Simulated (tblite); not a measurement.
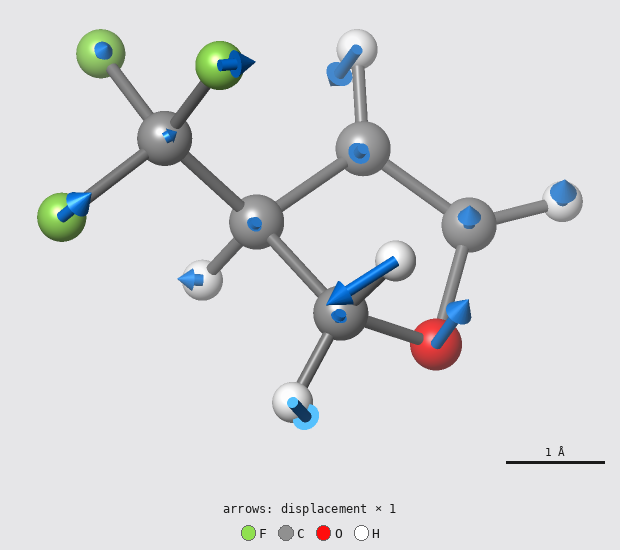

A relaxation of C5H5F3O. The starting structure is drawn; blue arrows show the displacements, at their true length. The two geometries are superimposed by the best rigid fit.

Style: ball-and-stick. Shown from a free direction.

Theory: GFN2-xTB geometry optimisation, gas phase (tblite). 

Q: Describe the change and its energy.

A: After 78 geometry steps the energy has fallen by 80.7 kJ/mol. The atom that moves furthest after the best rigid fit is an H atom (0.87 Å). Largest moves by element: H 0.87 Å, O 0.79 Å, F 0.51 Å, C 0.29 Å. Some distances before and after: C–F 1.414 → 1.345 Å, C–O 1.408 → 1.351 Å, C–C 1.490 → 1.524 Å, C–C 1.514 → 1.544 Å. Bond angles that change, for instance: O–C–H 126.0° → 115.1°, C–C–O 98.0° → 107.0°, C–C–O 106.4° → 115.2°. Groups turn about C–C by about 50°, C–O by about 45°, C–C by about 30°.
